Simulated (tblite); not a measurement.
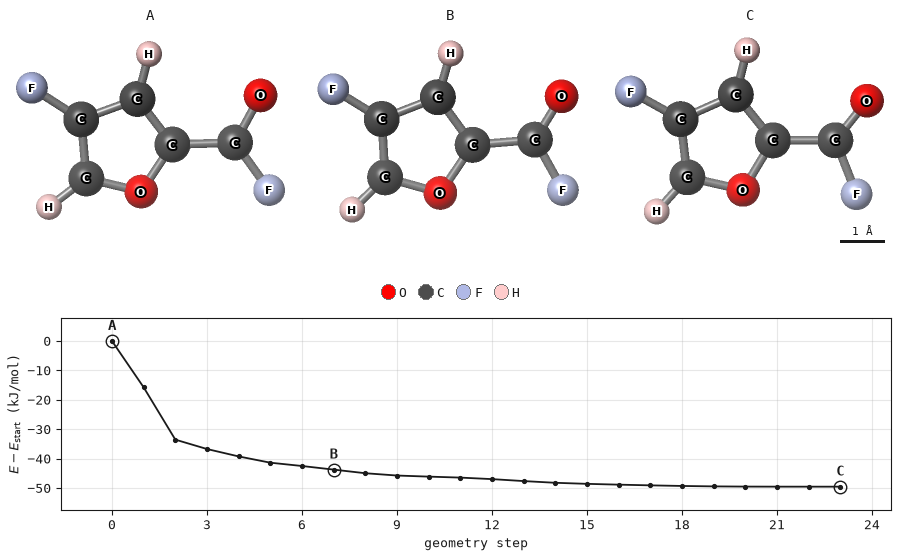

Frames of a relaxation of C5H2F2O2, marked on the history of the run. A ball-and-stick model, seen face on.

These are results of tblite 0.8.0, GFN2-xTB geometry optimisation, gas phase, not measurements. 

### What happens along the run?

Over 23 geometry steps the energy falls by 49.5 kJ/mol. The atom that moves furthest after the best rigid fit is an F atom (0.31 Å). Largest moves by element: F 0.31 Å, H 0.21 Å, O 0.20 Å, C 0.11 Å. Some distances before and after: C–O 1.254 → 1.184 Å, C–F 1.366 → 1.328 Å, C–O 1.316 → 1.350 Å, C–C 1.348 → 1.380 Å. Bond angles that change, for instance: F–C–C 123.8° → 111.4°, O–C–H 128.8° → 118.7°, C–C–H 122.5° → 131.7°. From step 0 to 7: an F atom moves most (0.14 Å), energy −43.7 kJ/mol. From step 7 to 23: an F atom moves most (0.18 Å), energy −5.80 kJ/mol.

```csv
step,"E − E(0), kJ/mol"
0,0.00
1,-15.74
2,-33.51
3,-36.70
4,-39.22
5,-41.35
6,-42.47
7,-43.70
8,-44.93
9,-45.71
10,-46.08
11,-46.41
12,-46.93
13,-47.60
14,-48.18
15,-48.54
16,-48.81
17,-49.05
18,-49.26
19,-49.40
20,-49.47
21,-49.49
22,-49.50
23,-49.50
```
